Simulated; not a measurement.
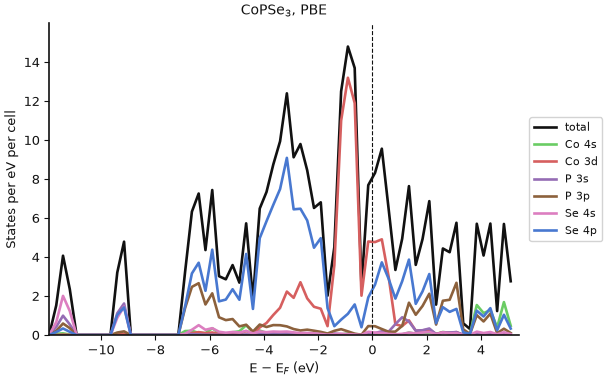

Density of states. Energies are counted from the Fermi level. The partial curves are projected on Löwdin-orthogonalised atomic shells.

System: CoPSe₃, space group P1, 10 atoms in the cell.

```yaml
crystal:
  lattice:
    - [6.21307, -0.05064, -0.04625]
    - [-3.15039, 5.39351, -0.00601]
    - [-3.16988, 1.77928, 6.52210]
  atoms:
    - { symbol: P, position: [0.53317, 0.42347, 0.66251] }
    - { symbol: Co, position: [0.81362, 0.16809, 0.49560] }
    - { symbol: Co, position: [0.18229, 0.84166, 0.49878] }
    - { symbol: Se, position: [0.61001, 0.07636, 0.76037] }
    - { symbol: Se, position: [0.93478, 0.73760, 0.75952] }
    - { symbol: Se, position: [0.23368, 0.43066, 0.75957] }
    - { symbol: P, position: [0.46209, 0.60001, 0.33791] }
    - { symbol: Se, position: [0.40541, 0.93210, 0.23153] }
    - { symbol: Se, position: [0.05857, 0.20983, 0.26132] }
    - { symbol: Se, position: [0.76773, 0.58739, 0.25713] }
```

Method: DFT with PBE, PAW plane waves, no spin polarisation, 4×4×3 k mesh.

Q: What is the density of states at the Fermi level?

A: It is a metal. The density of states at the Fermi level is about 8 per eV and cell (mean within 0.25 eV), or 0.8 per atom.

Q: Where is the centre of the Co 3d band?

A: Over the range shown, the centre of the Co 3d weight lies 1.0 eV below the Fermi level, and about 80 % of the shell is filled.

Q: Which states dominate at the Fermi level?

A: By projected weight, the states within 0.3 eV of the Fermi level are Co 3d (60 %) and Se 4p (30 %).

The run has no spin polarisation, so a magnetic state may lie lower. The structure was built from a prototype or by substitution, so it need not be a known phase. The atoms aren't at rest in this cell (largest force 3.9 eV/Å), so the relaxed material can differ.

The run behind this (10 atoms in its input) took 68 s of wall time on 2 threads (processor not recorded). Command: `dft run input.yaml --threads 2 --pin off --max-ram 2560MiB --backend cpu --events-out ev --progress --plain --runs-dir out`. The program was a development build.
